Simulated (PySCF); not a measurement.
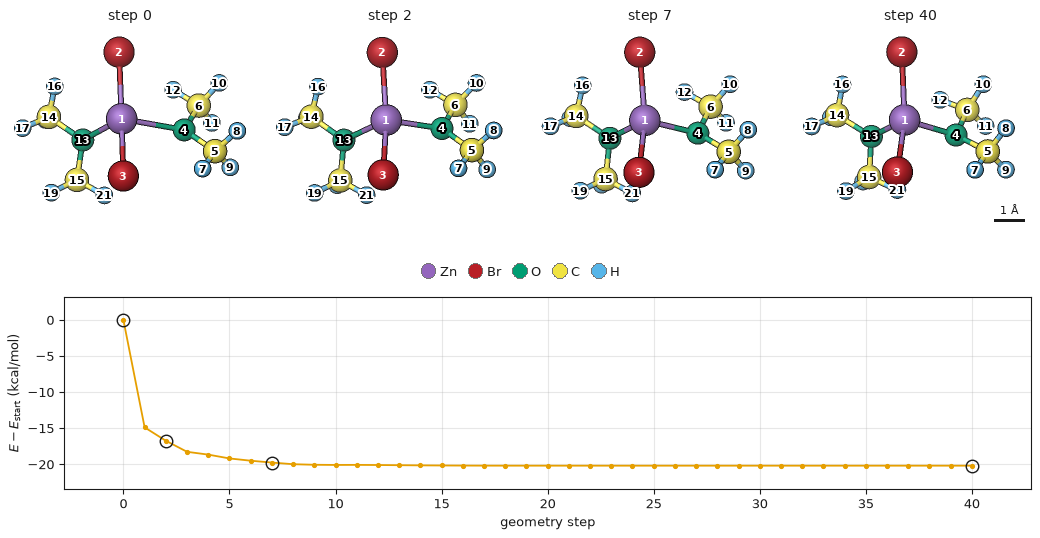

Frames of a relaxation of C$_{4}$H$_{12}$Br$_{2}$O$_{2}$Zn, marked on the history of the run. A ball-and-stick model, seen at a tilt.

The start comes from GFN2-xTB. Its atoms were then displaced at random by about 0.03 Å.

Level of theory: PBE0-D3(BJ)/def2-SVP geometry optimisation, gas phase in PySCF 2.14.0, density-fitted response routines. 

Question: Describe the path.

Answer: The relaxation stopped without meeting its thresholds, so the last structure isn't shown to be converged. The largest move after the best rigid fit is that of an H atom, 0.59 Å. By element the largest moves are H 0.59 Å, Br 0.44 Å, C 0.43 Å, O 0.40 Å, Zn 0.14 Å. Near-neighbour distances that change, for instance: O–Zn 2.356 → 2.111 Å, O–Zn 2.315 → 2.116 Å, C–O 1.521 → 1.413 Å, C–H 1.038 → 1.103 Å. Among the angles between lasting bonds that change: Br–Zn–Br 162.1° → 139.8°, O–Zn–O 99.7° → 88.7°, Zn–O–C 129.6° → 118.5°. Over 40 geometry steps the energy falls by 20.2 kcal/mol. From step 0 to 2: the Zn atom moves most (0.23 Å), energy −16.7 kcal/mol. From step 2 to 7: a Br atom moves most (0.26 Å), energy −3.02 kcal/mol. From step 7 to 40: an H atom moves most (0.33 Å), energy −0.43 kcal/mol.

The PBE0-D3(BJ)/def2-SVP geometry optimisation behind this (21 atoms in its input) lasted 12 min of wall time on 2 threads of Intel Xeon 6975P-C, with a peak memory of 1.8 GiB. The host was shared with other jobs, which can slow a run.
